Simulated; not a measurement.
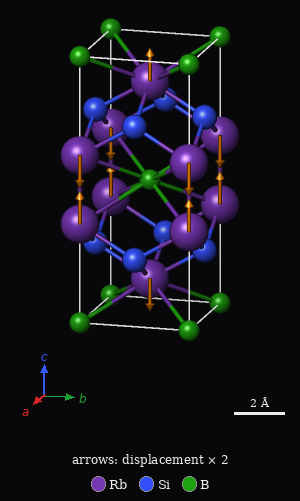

This is a relaxation of crystalline Rb2Si2B (built on the CaSi2Ni2 type) (coarse preliminary run). The starting structure is drawn; orange arrows show the displacements (the part carried along by the change of the cell is left out), magnified 2 times.

The picture is a ball-and-stick view of the conventional cell (2 times the calculation's cell), seen slightly off an axis. Lengths and directions refer to the drawn axes.

Case: CaSi2Ni2 type (I4/mmm, No. 139).

Computed with DFT PBE, scalar-relativistic, plane waves, PAW.

Input
```yaml
crystal:
  lattice:
    - [-2.2952859197, 2.2952859197, 5.5680976712]
    - [2.2952859197, -2.2952859197, 5.5680976712]
    - [2.2952859197, 2.2952859197, -5.5680976712]
  atoms:
    - { symbol: Rb, position: [0.3711, 0.3711, 0.0] }
    - { symbol: Rb, position: [0.6289, 0.6289, 0.0] }
    - { symbol: Si, position: [0.25, 0.75, 0.5] }
    - { symbol: Si, position: [0.75, 0.25, 0.5] }
    - { symbol: B, position: [0.0, 0.0, 0.0] }
basis:
  ecutwfc: 420
kpoints:
  mp_grid: { grid: [6, 6, 6] }
hamiltonian:
  xc: pbe
scf:
  occupations: { method: gaussian, width: 0.1 }
  lower_state_search: "off"
output:
  forces: true
  stress: true
  eigenvalues: true
relax:
  adjacent_minimum: "off"
  f_tol: 0.04
  max_steps: 70
  cell: { stress_tol: 0.4 }
```

Launched with:
```bash
dft run input.yaml --threads 1 --pin off --max-ram 2560MiB --backend cpu --events-out ev --progress --plain --runs-dir out
```

**Atoms of which element are displaced furthest, and by how much?**

Rubidium: up to 0.70 Å, against 0.00 Å for silicon.

**What did the optimiser do to the structure, and how much energy did it gain?**

The largest moves relative to the cell, 0.70 Å, are those of Rb1 and Rb2. Rb1 goes along +c. Si and B stay in place. The drawn cell changes as follows: a = b 4.591 → 3.536 Å (−23.0 %), c 11.136 → 21.586 Å (+93.8 %); the volume changes by +15.0 %. Some distances before and after: Rb1–Rb2 2.871 → 4.166 Å, Rb1–Si3 2.662 → 3.756 Å, Rb1–Rb1 4.591 → 3.536 Å, Si3–Si4 3.246 → 2.500 Å. Near contacts open, among them: Rb1–Rb2 (2.87 → 4.17 Å). Among the angles between lasting bonds that change: Rb1–Si3–Rb1 119.1° → 56.2°, Rb1–Si3–Rb2 104.9° → 141.1°. The space group stays I4/mmm (No. 139). Over 22 accepted moves (24 points after the start) the energy falls by 1538 meV per atom. The largest force component goes from 3.9 to 0.0064 eV/Å. Pressure: 15.69 GPa at the start and −0.09 GPa at the end. The SCF was repeated twice at an unchanged geometry on a basis and grid sized afresh for the cell, which shifted the energy by 108 meV per atom at most.

The PBE cell relaxation behind this (5 atoms in its input) needed 2.7 min of wall time on one thread of Arm Neoverse V1, with a peak memory of 0.71 GiB. The host was shared with other jobs. The program was a development build.
